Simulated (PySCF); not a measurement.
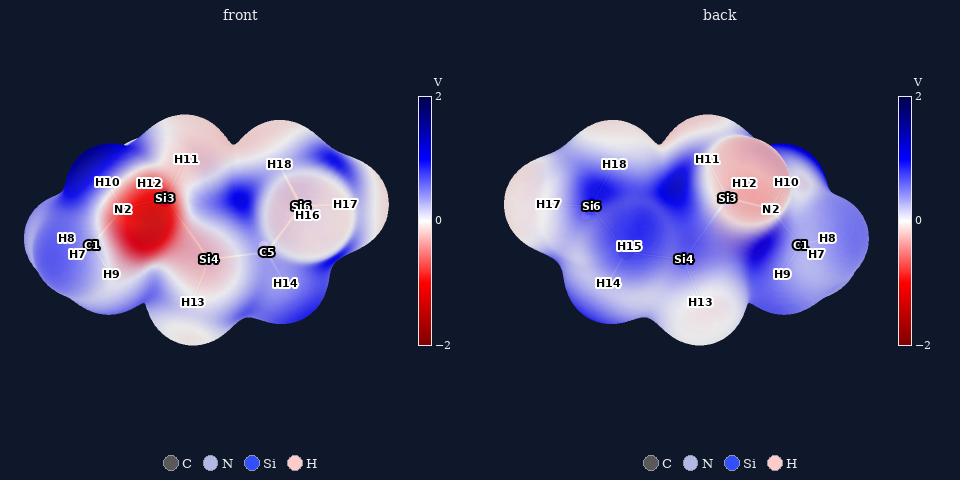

*C$_{2}$H$_{12}$NSi$_{3}$ (doublet). The electrostatic potential painted on the density surface at 0.002 e/bohr³, seen from the front and from behind; red is negative and blue positive.*

Geometry: GFN2-xTB.

Method: PySCF, UKS B3LYP, pcH-1 on C H N Si, non-relativistic, mean-field spin-orbit, GIAO.

```xyz
18

C    -3.1960   -0.4843    0.4637
N    -2.3341    0.6640    0.3620
Si   -0.8973    0.6789   -0.5931
Si    0.4212   -0.9386    0.3313
C     2.2594   -0.8748   -0.1987
Si    3.1459    0.7598    0.1722
H    -3.7994   -0.4262    1.3725
H    -3.8754   -0.5849   -0.3926
H    -2.5804   -1.3812    0.5146
H    -2.8649    1.5205    0.3941
H    -0.3806    2.0363   -0.3746
H    -1.1939    0.6030   -2.0483
H     0.0370   -2.3648    0.1683
H     2.7990   -1.6914    0.2814
H     2.3147   -1.0695   -1.2721
H     3.1018    1.0183    1.6131
H     4.5480    0.6896   -0.2557
H     2.4865    1.8514   -0.5497
```

> Describe the electrostatic potential map.

The most negative region (about −1.2 V) lies over N2, the most positive (about +1.5 V) over H10. N2 is a likely acceptor of a hydrogen bond.

The PySCF run behind this (18 atoms in its input) needed 91 s (wall time) on one thread of Arm Neoverse V2, with a peak memory of 1 GiB. The host was shared with other jobs, which can slow a run.
